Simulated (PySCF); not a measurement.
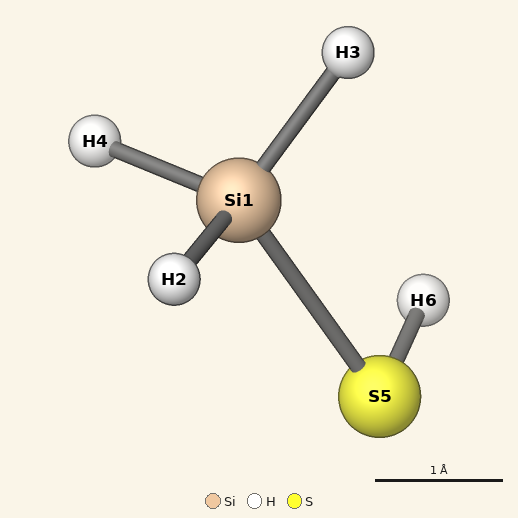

Atoms carry their numbers in the input. Computed geometry: PBE0-D4/def2-TZVP optimisation. No frequency run is at hand to confirm it as a minimum.

### What is the geometry at Si1?

Si1 has 4 neighbours (H2 at 1.48, H3 at 1.49, H4 at 1.48, S5 at 2.14 Å); the arrangement is tetrahedral.

### What is the geometry at S5?

S5 has 2 neighbours (Si1 at 2.14, H6 at 1.34 Å); the arrangement is bent.

Timing: the PBE0-D4/def2-TZVP relaxation behind this (6 atoms in its input) took 35 s (wall time) on 4 threads of Intel Xeon at 2.5 GHz. The host was shared with other jobs.
